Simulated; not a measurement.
**Slab bands of Pb(111), 9 layers, H below**

Aim: the slab bands of Pb(111), 9 layers, H below, with their weight on the outer layers.

Method: plane-wave DFT, PBE, built-in PAW, in the first sound run; inputs show where later runs differ.

### 1. The structure

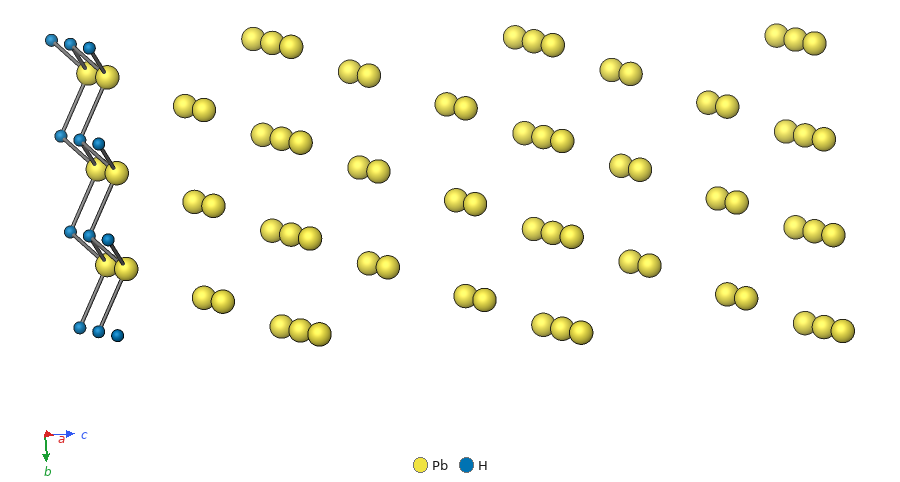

Start, viewed from the side, with the c axis across the page; lead yellow, hydrogen blue. 2×3×1 cells are drawn. Bonds to atoms that aren't drawn are left out. Some periodic images of atoms are drawn too.

The cell holds 10 atoms: 9 Pb and 1 H. Its edges and angles: a = 3.500 Å, b = 3.500 Å, c = 41.763 Å, α = 90.0°, β = 90.0°, γ = 60.0°. Vacuum lies along c.

### 2. Relaxing the slab

The structure is relaxed first, because levels and dipoles at a surface follow the positions of the outer atoms.

Contents of input.yaml:

```yaml
crystal:
  lattice:
    - [3.5001785669, 0.0, 0.0]
    - [1.7500892834, 3.0312435567, 0.0]
    - [0.0, 0.0, 41.7630706599]
  atoms:
    - { symbol: Pb, position: [0.3333333333, 0.3333333333, 0.2370515349] }
    - { symbol: Pb, position: [0.6666666667, 0.6666666667, 0.3054824186] }
    - { symbol: Pb, position: [0.0, 0.0, 0.3739133023] }
    - { symbol: Pb, position: [0.3333333333, 0.3333333333, 0.442344186] }
    - { symbol: Pb, position: [0.6666666667, 0.6666666667, 0.5107750698] }
    - { symbol: Pb, position: [0.0, 0.0, 0.5792059535] }
    - { symbol: Pb, position: [0.3333333333, 0.3333333333, 0.6476368372] }
    - { symbol: Pb, position: [0.6666666667, 0.6666666667, 0.716067721] }
    - { symbol: Pb, position: [0.0, 0.0, 0.7844986047] }
    - { symbol: H, position: [0.0, 0.0, 0.2155013953] }
kpoints:
  mp_grid: { grid: [12, 12, 1] }
hamiltonian:
  xc: pbe
scf:
  occupations: { method: fermi_dirac, width: 0.1 }
  convergence: { dr2_threshold: 1.0e-08 }
efield:
  axis: 3
  dipole_correction: true
  ramp_position: 0.97
  ramp_width: 0.06
relax:
  f_tol: 0.01
  max_steps: 60
  constraints: [{ sites: [2, 3, 4, 5] }]
output:
  write_potential: true
  write_density: true
  volumetric_format: npy
```

Command:

```
$ dft run input.yaml --threads 4 --pin off --max-ram 6144MiB --backend cpu --events-out ev --progress --plain --runs-dir out
```

Numbers of over 12 decimals in the logs are rounded to 6 here.

The program printed:

```text
Engine: dft, aarch64-unknown-linux-gnu
Pseudopotentials: kind: paw
Pseudopotential: Pb, paw, valence charge 14, recommended cutoff 420 eV (normal), Pb.paw
Pseudopotential: H, paw, valence charge 1, recommended cutoff 420 eV (normal), H.paw
Functional definition: PBE
  parameter kappa = 0.804
  parameter beta = 0.066725
  exchange = pbe_x(kappa = kappa, mu = beta*pi^2/3)
  correlation = pbe_c(beta = beta)
Crystal: 10 atoms, lattice volume = 443.102 Å³
Basis set: ecut = 420 eV, 8629 PW (Γ), exchange–correlation on 48×48×576 points (8 copies of the dense FFT grid, shifted against one another)
Bands: 77, of which v1, the nominal top of the filled ones, is band 64 counted from 1 (63 counted from 0)
Symmetry: 6 space group operations
Space group: P3m1 (ITA 156), of the structure as read, at distance tolerance 7.6e-5 Å
k-points: 19 of 144 (time reversal used)
Non-local potential: Pb, projectors of the file, l = 0: 2, l = 1: 2, l = 2: 2, l = 3: 2
Non-local potential: H, projectors of the file, l = 0: 2, l = 1: 1
PAW form: soft (Blöchl's): semilocal exchange-correlation on the pseudo side does not see the compensation charge
PAW one-centre angular grid: Pb, 590 points (default); XC on 64 Gauss nodes
PAW one-centre angular grid: H, 110 points (default); XC on 64 Gauss nodes
Initial density: superposition of atomic densities (neutral atoms: chi_scale 0, normalization atom), corrected by the library's trained network
Initial wavefunctions: pseudopotential atomic-orbital guess
Functional: x = pbe(κ = 0.804, μ = 0.219515), c = pbe(β = 0.066725)
SCF iter   1: F=—  HF=-107172.363106 eV  |F-HF|=—  |Δ(HF+E_count)|=         —  Δρ=1.24e-3  dr2=2.82e-1  ethr=1.77e-3  p=-0.008 e·Å  D=-3.34e-3 V/Å  ΔV_dip=0.14 eV  dr2_dipole=2.53e-1  V_vac-E_F(+/−)=3.76/3.62 eV  ⟨swp⟩=7.9  Hψ=5962  notcnv=0  defer=1
efield: sawtooth ramp at fractional position 0.9700 (set: `efield.ramp_position`, or a place that a band, a saddle search or an elastic batch's reference lends), width 0.0600; the density the first Hamiltonian is built on has a dipole p = -0.008 e·Å; the dipole correction subtracts the counter field D = -3.34e-3 V/Å, which shifts the + side's vacuum level by +0.14 eV against the − side's; the planar-averaged density in the ramp window peaks in size at 2.2e-5 e/Å³
preconditioner: auto → LDOS  [metal: Δε(μ)=0.004 eV  Ē_g=15.943 eV  σ=0.100 eV  W_gap=0.01  n_scr=94 (ndim 8)  ℏωp=19.9 eV  f_vac=0.359  D(μ)=5.68/eV (n_scr^D=20)  β→1.0]
SCF iter   2: F=—  HF=-107172.356683 eV  |F-HF|=—  |Δ(HF+E_count)|=   6.42e-3  Δρ=5.24e-4  dr2=9.45e-3  ethr=2.22e-4  p=0.005 e·Å  D=1.98e-3 V/Å  ΔV_dip=-0.08 eV  dr2_dipole=4.24e-3  V_vac-E_F(+/−)=3.74/3.83 eV  ⟨swp⟩=1.6  Hψ=1736  notcnv=0  defer=26
SCF iter   3: F=—  HF=-107172.356032 eV  |F-HF|=—  |Δ(HF+E_count)|=   6.51e-4  Δρ=4.85e-4  dr2=2.34e-3  ethr=7.44e-6  p=0.003 e·Å  D=1.40e-3 V/Å  ΔV_dip=-0.06 eV  dr2_dipole=3.16e-4  V_vac-E_F(+/−)=3.75/3.81 eV  ⟨swp⟩=2.0  Hψ=2645  notcnv=0  defer=26
SCF iter   4: F=—  HF=-107172.355558 eV  |F-HF|=—  |Δ(HF+E_count)|=   4.74e-4  Δρ=5.12e-5  dr2=4.65e-5  ethr=1.84e-6  p=0.004 e·Å  D=1.75e-3 V/Å  ΔV_dip=-0.07 eV  dr2_dipole=1.39e-6  V_vac-E_F(+/−)=3.75/3.82 eV  ⟨swp⟩=2.1  Hψ=2616  notcnv=0  defer=26
SCF iter   5: F=—  HF=-107172.355532 eV  |F-HF|=—  |Δ(HF+E_count)|=   2.53e-5  Δρ=1.41e-5  dr2=1.90e-6  ethr=3.66e-8  p=0.004 e·Å  D=1.64e-3 V/Å  ΔV_dip=-0.07 eV  dr2_dipole=3.42e-9  V_vac-E_F(+/−)=3.75/3.82 eV  ⟨swp⟩=2.0  Hψ=2640  notcnv=0  defer=26
SCF iter   6: F=—  HF=-107172.355728 eV  |F-HF|=—  |Δ(HF+E_count)|=   1.96e-4  Δρ=4.87e-6  dr2=2.74e-7  ethr=1.49e-9  p=0.004 e·Å  D=1.63e-3 V/Å  ΔV_dip=-0.07 eV  dr2_dipole=2.84e-10  V_vac-E_F(+/−)=3.75/3.82 eV  ⟨swp⟩=2.0  Hψ=2688  notcnv=0  defer=25
SCF iter   7: F=—  HF=-107172.355728 eV  |F-HF|=—  |Δ(HF+E_count)|=   7.64e-8  Δρ=1.56e-6  dr2=2.28e-8  ethr=2.15e-10  p=0.004 e·Å  D=1.63e-3 V/Å  ΔV_dip=-0.07 eV  dr2_dipole=5.41e-9  V_vac-E_F(+/−)=3.75/3.82 eV  ⟨swp⟩=2.0  Hψ=2624  notcnv=0  defer=25
SCF iter   8: F=-107172.355728 eV  HF=-107172.355728 eV  |F-HF|=1.73e-9  |Δ(HF+E_count)|=   5.88e-9  Δρ=3.74e-7  dr2=1.61e-9  ethr=7.87e-12  p=0.004 e·Å  D=1.62e-3 V/Å  ΔV_dip=-0.07 eV  dr2_dipole=4.24e-10  V_vac-E_F(+/−)=3.75/3.82 eV  ⟨swp⟩=9.2  Hψ=10058  notcnv=0
SCF 1 converged in 8 iterations: F = -107172.355728 eV  dr2 = 1.61e-9
  greatest PAW one-centre occupation: 0.979 electrons in one spin orbital (limit 2), on the Pb atom at site 0 (counted from 0), in its partial waves of l = 2
relax step   1: F+E_penalty+E_count = -107172.35572831 eV  Δ(F+E_penalty+E_count) = +0.000e0 eV  max|allowed force component| = 2.272e-1 eV/Å  Δτ_max = 0.0000 Å  (8 SCF iters, accepted)
Initial density: handed on by an earlier stage of this run
Initial wavefunctions: those handed on with the density
iter 1 solved again at ethr=1.20e-4 eV; its pass at ethr=3.10e-3 eV (dr2=1.52e-1 eV) is discarded
SCF iter   1: F=—  HF=-107172.405790 eV  |F-HF|=—  |Δ(HF+E_count)|=         —  Δρ=2.95e-3  dr2=1.53e-1  ethr=1.20e-4  p=0.004 e·Å  D=1.62e-3 V/Å  ΔV_dip=-0.07 eV  dr2_dipole=4.71e-2  V_vac-E_F(+/−)=3.76/3.83 eV  ⟨swp⟩=1.3  Hψ=5161  notcnv=0  defer=28
efield: sawtooth ramp at fractional position 0.9700 (set: `efield.ramp_position`, or a place that a band, a saddle search or an elastic batch's reference lends), width 0.0600; the density the first Hamiltonian is built on has a dipole p = 0.004 e·Å; the dipole correction subtracts the counter field D = 1.62e-3 V/Å, which shifts the + side's vacuum level by -0.07 eV against the − side's; the planar-averaged density in the ramp window peaks in size at 5.2e-7 e/Å³
preconditioner: auto → LDOS  [metal: Δε(μ)=0.010 eV  Ē_g=15.921 eV  σ=0.100 eV  W_gap=0.03  n_scr=94 (ndim 8)  ℏωp=19.9 eV  f_vac=0.354  D(μ)=5.59/eV (n_scr^D=20)  β→1.0]
SCF iter   2: F=—  HF=-107172.391872 eV  |F-HF|=—  |Δ(HF+E_count)|=   1.39e-2  Δρ=5.59e-4  dr2=9.69e-3  ethr=1.20e-4  p=0.021 e·Å  D=8.63e-3 V/Å  ΔV_dip=-0.36 eV  dr2_dipole=8.29e-4  V_vac-E_F(+/−)=3.78/4.14 eV  ⟨swp⟩=2.0  Hψ=1648  notcnv=0  defer=28
SCF iter   3: F=—  HF=-107172.392255 eV  |F-HF|=—  |Δ(HF+E_count)|=   3.84e-4  Δρ=3.86e-4  dr2=1.33e-3  ethr=7.63e-6  p=0.021 e·Å  D=8.66e-3 V/Å  ΔV_dip=-0.36 eV  dr2_dipole=2.15e-4  V_vac-E_F(+/−)=3.78/4.14 eV  ⟨swp⟩=2.1  Hψ=2650  notcnv=0  defer=28
SCF iter   4: F=—  HF=-107172.391964 eV  |F-HF|=—  |Δ(HF+E_count)|=   2.91e-4  Δρ=1.03e-4  dr2=1.35e-4  ethr=1.05e-6  p=0.022 e·Å  D=9.07e-3 V/Å  ΔV_dip=-0.38 eV  dr2_dipole=9.84e-7  V_vac-E_F(+/−)=3.78/4.16 eV  ⟨swp⟩=2.0  Hψ=2629  notcnv=0  defer=28
[...]
SCF iter   5: F=—  HF=-107172.418215 eV  |F-HF|=—  |Δ(HF+E_count)|=   1.20e-5  Δρ=2.01e-5  dr2=6.99e-6  ethr=1.43e-7  p=0.020 e·Å  D=8.18e-3 V/Å  ΔV_dip=-0.34 eV  dr2_dipole=3.10e-7  V_vac-E_F(+/−)=3.80/4.14 eV  ⟨swp⟩=2.4  Hψ=2476  notcnv=0  defer=26
SCF iter   6: F=—  HF=-107172.418381 eV  |F-HF|=—  |Δ(HF+E_count)|=   1.65e-4  Δρ=5.20e-6  dr2=1.85e-7  ethr=5.50e-9  p=0.020 e·Å  D=8.18e-3 V/Å  ΔV_dip=-0.34 eV  dr2_dipole=3.16e-9  V_vac-E_F(+/−)=3.80/4.14 eV  ⟨swp⟩=2.5  Hψ=2678  notcnv=0  defer=24
SCF iter   7: F=—  HF=-107172.418381 eV  |F-HF|=—  |Δ(HF+E_count)|=   2.11e-7  Δρ=1.51e-6  dr2=1.43e-8  ethr=1.46e-10  p=0.020 e·Å  D=8.19e-3 V/Å  ΔV_dip=-0.34 eV  dr2_dipole=9.71e-10  V_vac-E_F(+/−)=3.80/4.14 eV  ⟨swp⟩=2.0  Hψ=2647  notcnv=0  defer=24
SCF iter   8: F=-107172.418381 eV  HF=-107172.418381 eV  |F-HF|=4.16e-9  |Δ(HF+E_count)|=   8.45e-9  Δρ=4.64e-7  dr2=1.68e-9  ethr=7.87e-12  p=0.020 e·Å  D=8.19e-3 V/Å  ΔV_dip=-0.34 eV  dr2_dipole=7.39e-13  V_vac-E_F(+/−)=3.80/4.14 eV  ⟨swp⟩=9.1  Hψ=10042  notcnv=0
SCF 3 converged in 8 iterations: F = -107172.418381 eV  dr2 = 1.68e-9
relax step   3: F+E_penalty+E_count = -107172.41838078 eV  Δ(F+E_penalty+E_count) = -2.627e-2 eV  max|allowed force component| = 3.159e-2 eV/Å  Δτ_max = 0.1849 Å  (8 SCF iters, accepted)
[...]
relax step   4: F+E_penalty+E_count = -107172.41907063 eV  Δ(F+E_penalty+E_count) = -6.898e-4 eV  max|allowed force component| = 2.383e-2 eV/Å  Δτ_max = 0.0714 Å  (8 SCF iters, accepted)
SCF iter   1: F=—  HF=-107172.419297 eV  |F-HF|=—  |Δ(HF+E_count)|=         —  Δρ=2.12e-4  dr2=7.29e-4  ethr=5.35e-6  p=0.019 e·Å  D=7.84e-3 V/Å  ΔV_dip=-0.33 eV  dr2_dipole=3.53e-4  V_vac-E_F(+/−)=3.79/4.12 eV  ⟨swp⟩=3.4  Hψ=3336  notcnv=0  defer=44
efield: sawtooth ramp at fractional position 0.9700 (set: `efield.ramp_position`, or a place that a band, a saddle search or an elastic batch's reference lends), width 0.0600; the density the first Hamiltonian is built on has a dipole p = 0.019 e·Å; the dipole correction subtracts the counter field D = 7.84e-3 V/Å, which shifts the + side's vacuum level by -0.33 eV against the − side's; the planar-averaged density in the ramp window peaks in size at 1.3e-6 e/Å³
preconditioner: auto → LDOS  [metal: Δε(μ)=0.012 eV  Ē_g=15.912 eV  σ=0.100 eV  W_gap=0.03  n_scr=94 (ndim 8)  ℏωp=19.9 eV  f_vac=0.345  D(μ)=5.17/eV (n_scr^D=18)  β→1.0]
SCF iter   2: F=—  HF=-107172.419244 eV  |F-HF|=—  |Δ(HF+E_count)|=   5.25e-5  Δρ=5.17e-5  dr2=3.21e-5  ethr=5.74e-7  p=0.019 e·Å  D=7.79e-3 V/Å  ΔV_dip=-0.33 eV  dr2_dipole=3.73e-6  V_vac-E_F(+/−)=3.79/4.12 eV  ⟨swp⟩=1.8  Hψ=1715  notcnv=0  defer=44
SCF iter   3: F=—  HF=-107172.419231 eV  |F-HF|=—  |Δ(HF+E_count)|=   1.29e-5  Δρ=3.44e-5  dr2=9.15e-6  ethr=2.53e-8  p=0.019 e·Å  D=7.83e-3 V/Å  ΔV_dip=-0.33 eV  dr2_dipole=6.34e-7  V_vac-E_F(+/−)=3.79/4.12 eV  ⟨swp⟩=2.1  Hψ=2634  notcnv=0  defer=44
SCF iter   4: F=—  HF=-107172.419422 eV  |F-HF|=—  |Δ(HF+E_count)|=   1.90e-4  Δρ=8.08e-6  dr2=8.30e-7  ethr=7.20e-9  p=0.019 e·Å  D=7.84e-3 V/Å  ΔV_dip=-0.33 eV  dr2_dipole=6.13e-8  V_vac-E_F(+/−)=3.79/4.12 eV  ⟨swp⟩=2.0  Hψ=2630  notcnv=0  defer=44
SCF iter   5: F=—  HF=-107172.419422 eV  |F-HF|=—  |Δ(HF+E_count)|=   9.66e-8  Δρ=1.71e-6  dr2=3.53e-8  ethr=6.53e-10  p=0.019 e·Å  D=7.85e-3 V/Å  ΔV_dip=-0.33 eV  dr2_dipole=5.19e-9  V_vac-E_F(+/−)=3.79/4.12 eV  ⟨swp⟩=2.7  Hψ=2590  notcnv=0  defer=44
SCF iter   6: F=-107172.419422 eV  HF=-107172.419422 eV  |F-HF|=1.62e-9  |Δ(HF+E_count)|=   9.90e-9  Δρ=4.41e-7  dr2=1.56e-9  ethr=7.87e-12  p=0.019 e·Å  D=7.85e-3 V/Å  ΔV_dip=-0.33 eV  dr2_dipole=2.51e-11  V_vac-E_F(+/−)=3.79/4.12 eV  ⟨swp⟩=9.1  Hψ=9686  notcnv=0
SCF 5 converged in 6 iterations: F = -107172.419422 eV  dr2 = 1.56e-9
relax step   5: F+E_penalty+E_count = -107172.41942182 eV  Δ(F+E_penalty+E_count) = -3.512e-4 eV  max|allowed force component| = 2.190e-3 eV/Å  Δτ_max = 0.0177 Å  (6 SCF iters, accepted)
NSCF: frozen V_eff on 19 k-points
the band table was solved once a step of the walk had ended and its energy, with any forces and stress, was formed, with the checks that follow a solve (6802 applications of the Hamiltonian). They found nothing against the state; the energy, forces and stress were not computed again (output.eigenvalues in the input reference)
WARN: The output density's exchange-correlation potential varies sharply where the density is thin. Do not read a vacuum level from v_tot or v_xc, or from such a field of the output density. On a cell that repeats whose density bears no net charge and no dipole along the vacuum's axis use v_es (v_loc + v_h of the components); under efield.dipole_correction with no amplitude use v_es + v_field, which holds any externa [...]
SCF converged after 6 iterations
Free energy (F): -107172.419422 eV
Harris-Foulkes:  -107172.419422 eV  (|F-HF|=1.62e-9)
Internal energy: -107172.250984 eV  (E = F + TS)
E sigma→0 (E₀):  -107172.335203 eV
Entropy (-TS):   -0.168438 eV (-16.844 meV/atom)
Fermi energy:    5.305669 eV
Dipole field:    D = 0.007851 V/Å  (p = 0.019226 e·Å, saw-weighted, corrected)
Work function:   Φ+ = 3.7939 eV   Φ− = 4.1218 eV
Levels:          The Fermi level and band energies are counted from a zero that moves with the ramp; work functions are not
--- Per-component energies (eV) ---
  E_band       = -1044.334388
  E_kinetic    = 2611.290917
  E_local      = -139655.109277  (includes V_loc(G=0)·N_el)
  E_nonlocal   = 3147.182202
  E_hartree    = 68533.134337
  E_xc         = -1995.093495
  E_vxc        = -1202.686429  (∫ρ·V_xc dr)
  E_paw        = -93649.098743  (= ΣΔE_a)
  E_vpaw       = -3010.889073  (= ΣTr[D̂ρ^β])
  E_aug_tail   = -0.000608  (compensation charges beyond the density's cutoff)
  E_efield     = 0.000075  (sawtooth field / dipole correction)
  E_vefield    = -0.384648  (∫n·V_field dr)
  E_ewald      = 53835.443609
  E_smearing   = -0.168438  (= −TS)
  E_closure    = 0.000000  (closes the sum)
  Σ components = -107172.419422   (vs F -107172.419422, Δ=0.00e0)
--- Forces (eV/Å), atoms counted from 1 ---
  atom   1  Pb     0.00000000     0.00000000    -0.00194186
  atom   2  Pb     0.00000000     0.00000000     0.00219026
  atom   3  Pb     0.00000000     0.00000000    -0.21354855
  atom   4  Pb    -0.00000000    -0.00000000     0.03837199
  atom   5  Pb    -0.00000000     0.00000000    -0.01819297
  atom   6  Pb    -0.00000000    -0.00000000     0.19139829
  atom   7  Pb     0.00000000    -0.00000000     0.00163040
  atom   8  Pb     0.00000000     0.00000000    -0.00129903
  atom   9  Pb    -0.00000000    -0.00000000     0.00076566
  atom  10  H     -0.00000000    -0.00000000     0.00062908
  max |Σ_I F_I| component: 3.28e-6 eV/Å
--- Band table (eV; the first three rows and the last of 19) ---
  k-point 0: bands = [... 60 lower, 7.6291, 8.6514, 8.9938, 9.3444, 9.8699, 10.6025, 10.6393, 10.9770, ... 9 higher]
  k-point 1: bands = [... 60 lower, 7.6544, 8.7052, 8.9118, 9.3492, 9.6371, 9.7049, 9.8660, 10.0549, ... 9 higher]
  k-point 2: bands = [... 60 lower, 7.2147, 7.4698, 7.6969, 7.8443, 8.1038, 8.4024, 8.6287, 9.0346, ... 9 higher]
  k-point 18: bands = [... 60 lower, 3.2489, 3.3672, 3.5256, 3.6869, 3.8558, 4.0605, 4.2437, 4.4412, ... 9 higher]
--- Relaxed structure (5 steps of the walk, 5 accepted, 0 SCFs on fresh bases) ---
  F+E_penalty+E_count = -107172.41942182 eV   max|allowed force component| = 2.190e-3 eV/Å
  atoms:
    - { symbol: Pb, position: [0.333333, 0.333333, 0.231117] }
    - { symbol: Pb, position: [0.666667, 0.666667, 0.301923] }
    - { symbol: Pb, position: [0.0, 0.0, 0.3739133023] }
    - { symbol: Pb, position: [0.333333, 0.333333, 0.442344186] }
    - { symbol: Pb, position: [0.666667, 0.666667, 0.5107750698] }
    - { symbol: Pb, position: [0.0, 0.0, 0.5792059535] }
    - { symbol: Pb, position: [0.333333, 0.333333, 0.650712] }
    - { symbol: Pb, position: [0.666667, 0.666667, 0.723499] }
    - { symbol: Pb, position: [-5.2141261696922894e-18, 0, 0.791316] }
    - { symbol: H, position: [7.050151447853334e-18, 0, 0.206283] }
```

Elapsed: 91 s, on 4 threads of Arm Neoverse V1, shared host; peak memory 1.2 GiB; 6 min of CPU time.

The steps of the relaxation:

```
step  energy less that of the first step (eV)  largest force component (eV/Å)
   1                                   0.0000                          0.2272
   2                                  -0.0364                          0.2272
   3                                  -0.0627                          0.0316
   4                                  -0.0633                          0.0238
   5                                  -0.0637                          0.0022
```

Forces are held to the 6 operations that the run works with; a distortion that breaks them can't arise in this run.

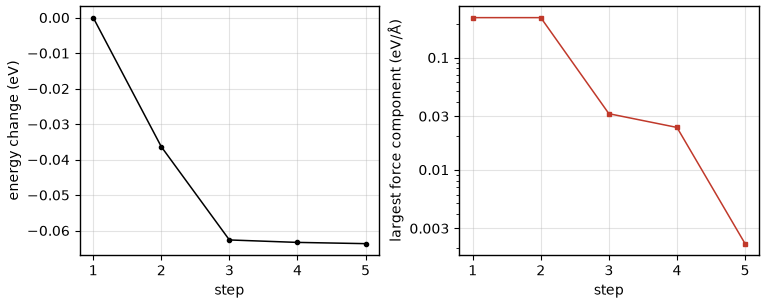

Energy and largest force along the relaxation.

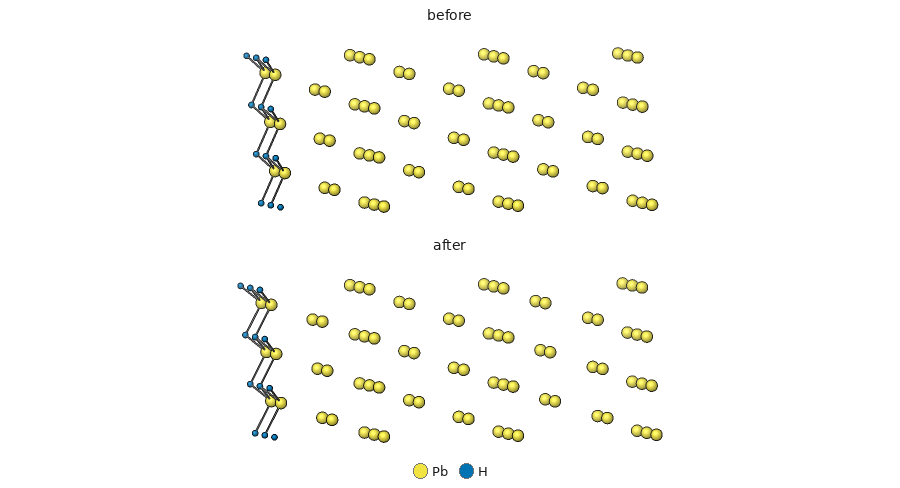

Before and after, at one scale. Bonds to atoms that aren't drawn are left out.

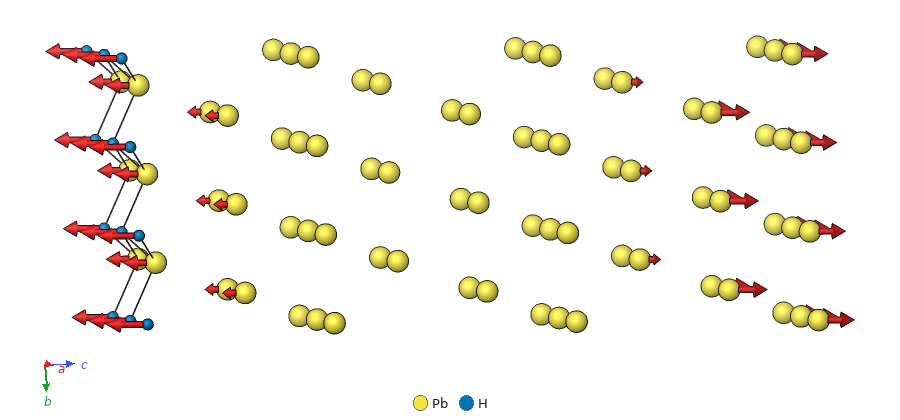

Displacements in the relaxation, exaggerated; the longest in the cell stands for 0.38 Å. Bonds to atoms that aren't drawn are left out. 2×3×1 cells are drawn. Some periodic images of atoms are drawn too.

The atoms that moved most (Å):

```
atom     dx     dy      dz  length
 H10  0.000  0.000  -0.385   0.385
 Pb8  0.000  0.000   0.310   0.310
 Pb9  0.000  0.000   0.285   0.285
 Pb1  0.000  0.000  -0.248   0.248
 Pb2  0.000  0.000  -0.149   0.149
 Pb7  0.000  0.000   0.128   0.128
```

Numbers from this step:

* energy at zero smearing: -107172.3352 eV
* work function, upper face: 3.794 eV
* work function, lower face: 4.122 eV
* dipole along the normal: 0.01923 e·Å
* step between the vacuum levels: -0.3278 eV

The relaxation took 5 steps and lowered the energy by 0.064 eV; the largest force on the free atoms ends at 0.0022 eV/Å.

The work function of the upper face is 3.79 eV.

[end of part 1 of 3]

[Logs are printed without paths, hosts, clocks, repeated set-up lines and the standing remarks that a program may print on its own settings, such as how far it seeks lower states.]

[Hosts, paths, dates, database ids (printed as entryN), source tags and the programs' standing remarks are cut or masked in the printed files.]

[Maps of the electrostatic potential energy from the program leave out the sawtooth potential of an applied field or a dipole correction, so their vacuum need not be flat; planar profiles and work functions include it.]
